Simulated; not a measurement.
```yaml
crystal:
  periodic: [false, false, false]
  atoms:
    - {symbol: S, position_ang: [-1.839482, 1.312036, -1.367625]}
    - {symbol: Al, position_ang: [-0.110694, 1.387202, -0.181437]}
    - {symbol: Ge, position_ang: [0.727564, -0.947643, 0.592567]}
    - {symbol: H, position_ang: [-2.232421, -0.213439, -1.256374]}
    - {symbol: H, position_ang: [0.670172, 2.574795, -0.045716]}
    - {symbol: H, position_ang: [0.815674, -0.885938, 2.045822]}
    - {symbol: H, position_ang: [2.085106, -1.182971, 0.079464]}
    - {symbol: H, position_ang: [-0.301772, -2.096437, 0.157602]}
basis:
  gaussian: {orbitals: def2-TZVPP}
hamiltonian: {xc: pbe, dispersion: d4}
output: {forces: true}
```

Geometry: atoms displaced at random (about 0.09 Å) from a stationary point of PBE0-D4.

Work out the structure from the coordinates.

The molecule is AlGeH₅S. Its SMILES string is `[SH][AlH][GeH3]`. Coordination: 1 S bent; 1 Al trigonal planar; 1 Ge tetrahedral.

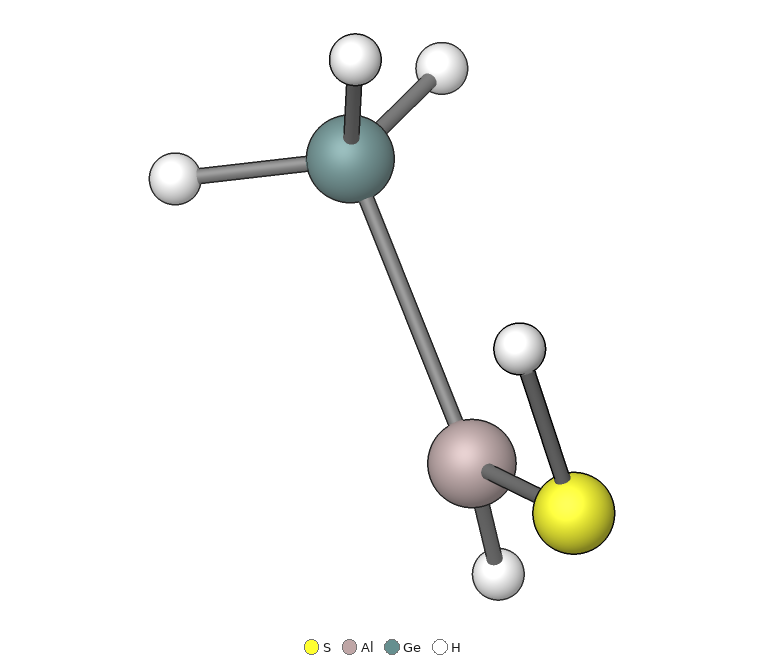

The picture comes from a calculation with the program.

Time and hardware: the PBE-D4/def2-TZVPP run behind this (8 atoms in its input) took 2.7 s (wall time) on 2 threads (processor not recorded). The program was a development build.
